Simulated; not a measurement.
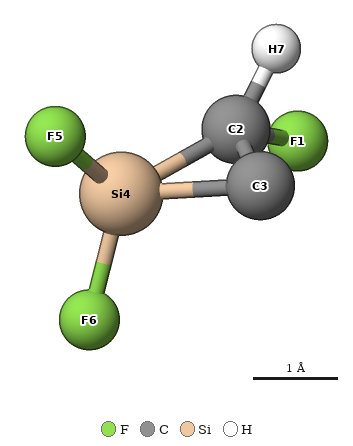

Figure 1. The structure as given in the input (ball-and-stick view, seen at a tilt; atoms are numbered from 1 in the order of the input). Bond lengths as drawn: C–C 1.31 Å, C–F 1.39 Å, C–H 1.09 Å, C–Si 1.72 to 1.73 Å and F–Si 1.59 to 1.62 Å.

# Geometry relaxation of C₂HF₃Si (part 1 of 2)

- system: C₂HF₃Si
- method: RKS PBE-D4/def2-SVP

It belongs to a series of runs on one base structure; here: end point B relaxed. Figures and captions count atoms from 1; the log counts them from 0 in places.

**What the program printed**
```
The last accepted step is kept in [file] (removed where the run ends without a failure and the disk answers)
Engine: dft, x86_64-unknown-linux-gnu
Functional definition: PBE
  parameter kappa = 0.804
  parameter beta = 0.06672455060314922
  exchange = pbe_x(kappa = kappa, mu = beta*pi^2/3)
  correlation = pbe_c(beta = beta)
1014 factors; their error is unknown
mean field evaluation 1: about -18079.1640 eV, gradient 6.4e1 eV
mean field evaluation 2: about -18040.9617 eV, gradient 1.2e2 eV
mean field evaluation 4: about -18088.2447 eV, gradient 1.4e1 eV
mean field evaluation 8: about -18088.7941 eV, gradient 7.5e-1 eV
mean field evaluation 16: about -18088.7225 eV, gradient 3.0e-3 eV
mean field -18088.72251425 eV, -664.7482914222 hartree, gradient 4.0e-5 eV, S^2 0.000000; 1 other end points of the search recorded, 0 dependent functions left out
the calculation of the forces begins
reference -18088.72254039 eV, -664.7482923826 hartree; 27, 27 occupied and 66, 66 virtual orbitals, 1014 factors
relax step   1: F+E_penalty+E_count = -18088.87795050 eV  Δ(F+E_penalty+E_count) = +0.000e0 eV  max|allowed force component| = 3.877e0 eV/Å  Δτ_max = 0.0000 Å  (46 SCF iters, accepted)
these checks for a lower state are left out or cut short: starts, cluster_reference, orbital_swaps, neighbouring_geometries, increment
1014 factors; their error is unknown
mean field evaluation 32: about -18090.2917 eV, gradient 1.0e-3 eV
mean field -18090.29170995 eV, -664.8059583004 hartree, gradient 1.3e-5 eV, S^2 0.000000; 0 other end points of the search recorded, 0 dependent functions left out
[... from here on the field's lines of each further geometry are left out, up to the last ...]
relax step   2: F+E_penalty+E_count = -18090.44439214 eV  Δ(F+E_penalty+E_count) = -1.566e0 eV  max|allowed force component| = 3.853e0 eV/Å  Δτ_max = 0.1710 Å  (39 SCF iters, accepted)
relax step   3: F+E_penalty+E_count = -18091.56387803 eV  Δ(F+E_penalty+E_count) = -1.119e0 eV  max|allowed force component| = 4.091e0 eV/Å  Δτ_max = 0.1958 Å  (38 SCF iters, accepted)
relax step   4: F+E_penalty+E_count = -18092.18561008 eV  Δ(F+E_penalty+E_count) = -6.217e-1 eV  max|allowed force component| = 1.939e0 eV/Å  Δτ_max = 0.1950 Å  (36 SCF iters, accepted)
relax step   5: F+E_penalty+E_count = -18092.54268908 eV  Δ(F+E_penalty+E_count) = -3.571e-1 eV  max|allowed force component| = 1.869e0 eV/Å  Δτ_max = 0.1946 Å  (37 SCF iters, accepted)
relax step   6: F+E_penalty+E_count = -18092.90730506 eV  Δ(F+E_penalty+E_count) = -3.646e-1 eV  max|allowed force component| = 9.169e-1 eV/Å  Δτ_max = 0.1944 Å  (37 SCF iters, accepted)
relax step   7: F+E_penalty+E_count = -18093.07795430 eV  Δ(F+E_penalty+E_count) = -1.706e-1 eV  max|allowed force component| = 5.985e-1 eV/Å  Δτ_max = 0.2000 Å  (37 SCF iters, accepted)
relax step   8: F+E_penalty+E_count = -18093.16670480 eV  Δ(F+E_penalty+E_count) = -8.875e-2 eV  max|allowed force component| = 1.271e0 eV/Å  Δτ_max = 0.1929 Å  (36 SCF iters, accepted)
relax step   9: F+E_penalty+E_count = -18093.31702492 eV  Δ(F+E_penalty+E_count) = -1.503e-1 eV  max|allowed force component| = 4.433e-1 eV/Å  Δτ_max = 0.2000 Å  (35 SCF iters, accepted)
relax step  10: F+E_penalty+E_count = -18093.39950587 eV  Δ(F+E_penalty+E_count) = -8.248e-2 eV  max|allowed force component| = 3.883e-1 eV/Å  Δτ_max = 0.2000 Å  (35 SCF iters, accepted)
relax step  11: F+E_penalty+E_count = -18093.45778610 eV  Δ(F+E_penalty+E_count) = -5.828e-2 eV  max|allowed force component| = 8.441e-1 eV/Å  Δτ_max = 0.1956 Å  (35 SCF iters, accepted)
relax step  12: F+E_penalty+E_count = -18093.47718795 eV  Δ(F+E_penalty+E_count) = -1.940e-2 eV  max|allowed force component| = 1.447e0 eV/Å  Δτ_max = 0.1948 Å  (37 SCF iters, accepted)
relax step  13: F+E_penalty+E_count = -18093.65106825 eV  Δ(F+E_penalty+E_count) = -1.739e-1 eV  max|allowed force component| = 6.072e-1 eV/Å  Δτ_max = 0.1997 Å  (37 SCF iters, accepted)
relax step  14: F+E_penalty+E_count = -18093.78435419 eV  Δ(F+E_penalty+E_count) = -1.333e-1 eV  max|allowed force component| = 4.465e-1 eV/Å  Δτ_max = 0.1993 Å  (37 SCF iters, accepted)
relax step  15: F+E_penalty+E_count = -18093.85974627 eV  Δ(F+E_penalty+E_count) = -7.539e-2 eV  max|allowed force component| = 6.579e-1 eV/Å  Δτ_max = 0.1996 Å  (35 SCF iters, accepted)
relax step  16: F+E_penalty+E_count = -18093.89347425 eV  Δ(F+E_penalty+E_count) = -3.373e-2 eV  max|allowed force component| = 5.409e-1 eV/Å  Δτ_max = 0.1784 Å  (36 SCF iters, accepted)
relax step  17: F+E_penalty+E_count = -18093.88117614 eV  Δ(F+E_penalty+E_count) = +1.230e-2 eV  max|allowed force component| = 2.280e0 eV/Å  Δτ_max = 0.0875 Å  (31 SCF iters, rejected (line search))
relax step  18: F+E_penalty+E_count = -18093.93006989 eV  Δ(F+E_penalty+E_count) = -3.660e-2 eV  max|allowed force component| = 1.630e-1 eV/Å  Δτ_max = 0.0437 Å  (31 SCF iters, accepted)
relax step  19: F+E_penalty+E_count = -18093.94063332 eV  Δ(F+E_penalty+E_count) = -1.056e-2 eV  max|allowed force component| = 9.059e-2 eV/Å  Δτ_max = 0.1000 Å  (30 SCF iters, accepted)
relax step  20: F+E_penalty+E_count = -18093.94035069 eV  Δ(F+E_penalty+E_count) = +2.826e-4 eV  max|allowed force component| = 1.054e-1 eV/Å  Δτ_max = 0.0603 Å  (30 SCF iters, rejected (line search))
relax step  21: F+E_penalty+E_count = -18093.94242802 eV  Δ(F+E_penalty+E_count) = -1.795e-3 eV  max|allowed force component| = 3.763e-2 eV/Å  Δτ_max = 0.0302 Å  (30 SCF iters, accepted)
relax step  22: F+E_penalty+E_count = -18093.94290729 eV  Δ(F+E_penalty+E_count) = -4.793e-4 eV  max|allowed force component| = 4.114e-2 eV/Å  Δτ_max = 0.0215 Å  (31 SCF iters, accepted)
relax step  23: F+E_penalty+E_count = -18093.94297474 eV  Δ(F+E_penalty+E_count) = -6.745e-5 eV  max|allowed force component| = 3.915e-2 eV/Å  Δτ_max = 0.0046 Å  (34 SCF iters, accepted)
relax step  24: F+E_penalty+E_count = -18093.91591225 eV  Δ(F+E_penalty+E_count) = +2.706e-2 eV  max|allowed force component| = 1.458e0 eV/Å  Δτ_max = 0.0493 Å  (29 SCF iters, rejected (line search))
relax step  25: F+E_penalty+E_count = -18093.94306594 eV  Δ(F+E_penalty+E_count) = -9.120e-5 eV  max|allowed force component| = 5.848e-2 eV/Å  Δτ_max = 0.0184 Å  (31 SCF iters, accepted)
the calculation of the forces begins
reference -18093.79969826 eV, -664.9348744933 hartree; 27, 27 occupied and 66, 66 virtual orbitals, 1014 factors
relax step  26: F+E_penalty+E_count = -18093.94317699 eV  Δ(F+E_penalty+E_count) = -1.110e-4 eV  max|allowed force component| = 7.168e-3 eV/Å  Δτ_max = 0.0046 Å  (33 SCF iters, accepted)
1014 factors; their error is unknown
mean field evaluation 224: about -18093.8512 eV, gradient 2.8e0 eV
```

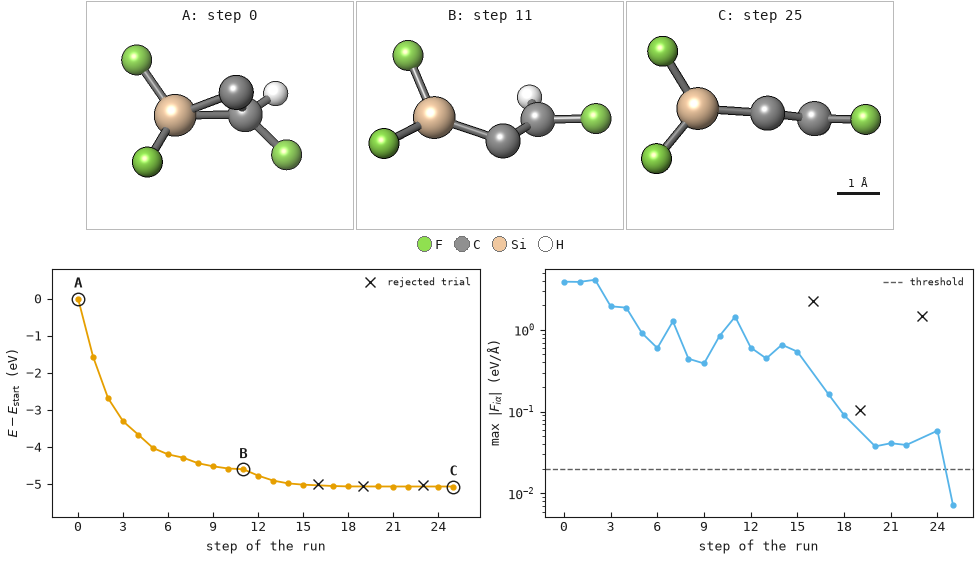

Figure 2. Frames of the relaxation (ball-and-stick view, seen at a tilt) above the curves, on which the letters mark them (the first geometry is step 0 here and step 1 in the log).

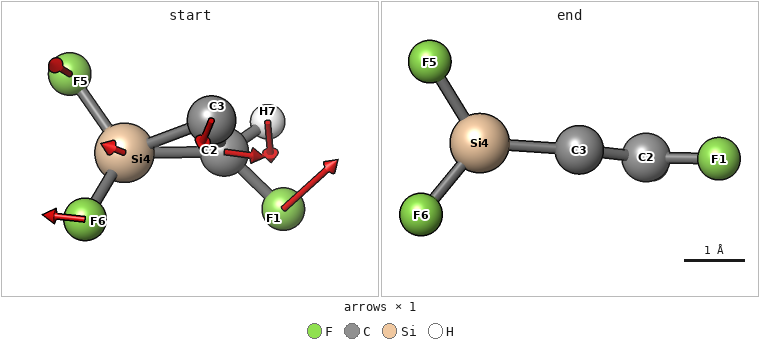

Figure 3. Before (left) and after (right) the relaxation, at one scale (ball-and-stick view, seen at a tilt). The red arrows give the displacements, at true length. After 25 geometry steps the energy has fallen by 5.065 eV. Largest force component: 3.9 eV/Å at the start, 0.0072 eV/Å at the end. The line search rejected the trial steps at points 16, 19, 23 (counted from 0) and went back. The largest move after the best rigid fit is that of F1, 1.39 Å. Largest moves by element: F 1.39 Å, H 0.94 Å, C 0.84 Å, Si 0.52 Å. Among the contacts that change: C2–Si4 1.726 → 2.927 Å, C3–Si4 1.722 → 1.676 Å, F1–C2 1.388 → 1.345 Å, Si4–F6 1.586 → 1.617 Å. Bonds break: C2–Si4 (1.73 → 2.93 Å). Among the angles that change: C2–C3–Si4 67.9° → 153.8°, F1–C2–H7 76.3° → 110.2°, C3–Si4–F5 106.2° → 125.8°. (Atoms are counted from 1 in the order of the input.)

```
mean field -18093.79967158 eV, -664.9348735126 hartree, gradient 1.2e-5 eV, S^2 0.000000; 1 other end points of the search recorded, 0 dependent functions left out
the calculation of the forces begins
reference -18093.79969826 eV, -664.9348744933 hartree; 27, 27 occupied and 66, 66 virtual orbitals, 1014 factors
Total energy: -18093.94320367 eV, -664.9401482198 hartree
Atom 0 at     1.309894    -2.414336     0.022712 Å, force     0.005978     0.000289    -0.001215 eV/Å
Atom 1 at     0.149293    -1.736617     0.070459 Å, force    -0.001412     0.005568    -0.001077 eV/Å
Atom 2 at     0.076801    -0.423987    -0.115072 Å, force     0.002421    -0.000793     0.000606 eV/Å
Atom 3 at    -0.738672     1.036271    -0.226407 Å, force     0.000360    -0.001890     0.000193 eV/Å
Atom 4 at    -1.132592     1.796552    -1.598507 Å, force     0.000003     0.000665    -0.000958 eV/Å
Atom 5 at    -0.808242     2.169899     0.925091 Å, force    -0.000182     0.000453     0.000434 eV/Å
Atom 6 at    -0.689292    -2.428872     0.280182 Å, force    -0.007168    -0.004292     0.002017 eV/Å
Dipole moment:    -0.332008    -0.091728     0.056117 e Å
```

**Trajectory as extended XYZ (Å, eV, eV/Å), 26 frames, from step=1 to step=26**
```
7
Properties=species:S:1:pos:R:3:forces:R:3 step=1 energy=-18088.87795
F     0.2759   -2.0266    0.8449    0.3960  -2.4037   3.6509
C    -0.0762   -1.0650   -0.0919    0.9903  -3.1290   0.6652
C     0.7657   -0.1346   -0.4633    3.8771   1.4341  -0.7482
Si   -0.7733    0.5130   -0.0440   -1.5007   3.6262  -1.9054
F    -1.3617    1.1878   -1.3940   -1.5950   0.2620   0.3915
F    -0.5991    1.5162    1.1721   -0.6547   0.9749   0.8969
H    -0.0641   -1.9919   -0.6653   -1.5129  -0.7646  -2.9510
7
Properties=species:S:1:pos:R:3:forces:R:3 step=2 energy=-18090.44439
F     0.2175   -2.1246    0.8923    0.2149  -0.3163   1.4947
C     0.0116   -1.0756   -0.0809    1.8262  -3.8525  -0.2089
C     0.9264   -0.1336   -0.4048    0.5703   0.6598   0.6912
Si   -0.6579    0.5824   -0.0806   -0.2478   2.7272  -2.0963
F    -1.5220    1.1332   -1.3767   -0.2302  -0.3275   1.3576
F    -0.6606    1.5955    1.1700   -0.6753   0.2595  -0.0207
H    -0.1478   -1.9784   -0.7609   -1.4581   0.8499  -1.2176
7
Properties=species:S:1:pos:R:3:forces:R:3 step=3 energy=-18091.56388
F     0.2225   -2.1631    0.9679    0.1718   1.0929  -0.3588
C     0.1145   -1.1326   -0.0850    1.3401  -4.0912  -0.7677
C     1.0377   -0.1363   -0.3253   -1.5071   0.1986   1.0457
Si   -0.5460    0.6432   -0.1414    0.3690   2.0327  -1.2299
F    -1.6182    1.0860   -1.3375    0.5959  -0.4940   1.4486
F    -0.7422    1.6256    1.1493   -0.4604  -0.3217  -0.7276
H    -0.3012   -1.9238   -0.8697   -0.5093   1.5828   0.5898
7
Properties=species:S:1:pos:R:3:forces:R:3 step=4 energy=-18092.18561
F     0.2564   -2.1619    1.0188    0.2693   1.2268  -1.7575
C     0.2248   -1.2362   -0.1177   -0.3333  -1.9392  -0.3332
C     1.0780   -0.1405   -0.2334   -1.7139  -0.8830   0.6001
Si   -0.4356    0.7112   -0.1985   -0.5421   1.4191  -0.2531
F    -1.6649    1.0358   -1.2908    1.1375  -0.4387   1.1843
F    -0.8263    1.6332    1.1171    0.0788  -0.5680  -1.1269
H    -0.4652   -1.8428   -0.9371    1.1038   1.1830   1.6863
7
Properties=species:S:1:pos:R:3:forces:R:3 step=5 energy=-18092.54269
F     0.3589   -2.2876    0.9113    0.0848   1.3522  -1.4537
C     0.2169   -1.2667   -0.0950   -0.3783  -1.8688  -0.3289
C     1.0525   -0.1652   -0.1294   -1.1744  -0.5125   0.5120
Si   -0.3952    0.7900   -0.2100   -0.9205   0.6604  -0.1489
F    -1.6597    0.9690   -1.2839    1.0097  -0.1569   0.8831
F    -0.8685    1.7315    1.0544    0.3164  -0.4182  -0.9094
H    -0.5376   -1.7721   -0.8889    1.0622   0.9438   1.4457
7
Properties=species:S:1:pos:R:3:forces:R:3 step=6 energy=-18092.90731
F     0.4621   -2.3875    0.7803    0.0882   0.6469  -0.9169
C     0.2386   -1.3364   -0.1004   -0.5683  -0.7468   0.1540
C     0.9964   -0.1945   -0.0003   -0.7822  -0.0557   0.2560
Si   -0.4027    0.8319   -0.1976   -0.3574   0.1858  -0.2423
F    -1.6477    0.9241   -1.2822    0.5831  -0.0459   0.5599
F    -0.8859    1.8556    0.9768    0.2636  -0.2233  -0.4902
H    -0.5937   -1.6943   -0.8181    0.7730   0.2390   0.6795
7
Properties=species:S:1:pos:R:3:forces:R:3 step=7 energy=-18093.07795
F     0.5760   -2.4655    0.6356   -0.1630   0.1228  -0.3894
C     0.2095   -1.3579   -0.0716    0.1316  -0.5092  -0.0191
C     0.9241   -0.2077    0.1458   -0.2998  -0.1846  -0.0470
Si   -0.4091    0.8489   -0.1965   -0.5985   0.5040   0.1406
F    -1.6388    0.8869   -1.2819    0.3092   0.0289   0.2388
F    -0.8633    1.9572    0.9028    0.1405  -0.0519  -0.3772
H    -0.6312   -1.6630   -0.7757    0.4801   0.0901   0.4533
```

Run time: the PBE-D4/def2-SVP relaxation behind this (7 atoms in its input) took 26 s (wall time) on 2 threads of Intel Xeon Platinum 8488C (Sapphire Rapids), with a peak memory of 0.14 GiB. The command was `dft run input.yaml --threads 2 --pin off --max-ram 3072MiB --backend cpu --events-out ev --progress --plain --runs-dir out`. The host was shared, so the time is rough. The program was a development build.
